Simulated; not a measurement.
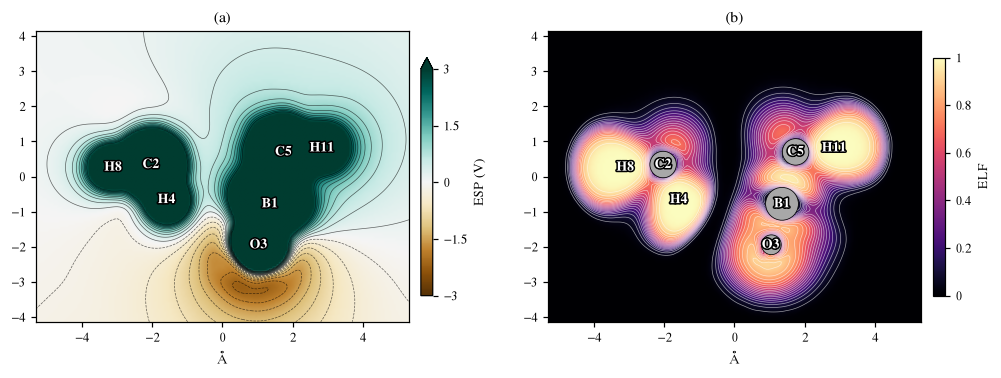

*CH₃BO···CH₄. (a) molecular electrostatic potential; (b) electron localisation function on the plane of atoms B1, C5 and H11. Grey discs cover the atomic cores in the ELF map.*

The product side of a reaction path; geometry: PBE0-D4/def2-TZVP.

Method: RKS PBE0-D4/def2-TZVPP.

```xyz
11

B    -1.2652   -0.4284   -1.1239
C     1.2834    1.4071    0.5651
O    -1.4976    0.4603   -1.9025
H     0.6531    1.6550   -0.2886
C    -0.9719   -1.5576   -0.1369
H     1.8708    0.5158    0.3431
H     0.6610    1.2262    1.4418
H     1.9582    2.2375    0.7709
H    -1.1156   -1.2131    0.8889
H     0.0600   -1.8975   -0.2435
H    -1.6363   -2.4053   -0.3146
```

### Read the bonding off the picture.

- Atoms in the plane: B, C, O and H.
- B1···H4 (2.95 Å): the ELF dips to about 0 between them (a non-bonded, intermolecular contact).
- B–O (1.20 Å): the ELF peaks at about 0.85 between the atoms (a polar covalent bond).
- C–B (1.53 Å): the ELF peaks at about 0.95 between the atoms (localised, covalent bonding).
- C–H (1.09 Å): the ELF climbs to about 1 towards the hydrogen, as it does in any bond to H; an ordinary covalent bond to hydrogen.
- The ELF also peaks beside O3, away from the bonds: lone-pair regions.
- Outside the dense part of the complex the potential is most negative (−2.2 V) near O3.

The PBE0-D4/def2-TZVPP run behind this (11 atoms in its input) took 4.1 s of wall time on 4 threads of Intel Xeon at 2.5 GHz. The command was `dft run in.yaml --threads 4 --pin off --events-out ev --progress --plain --max-ram 9574MiB`. The host was shared, so the time is rough. The program was a development build.
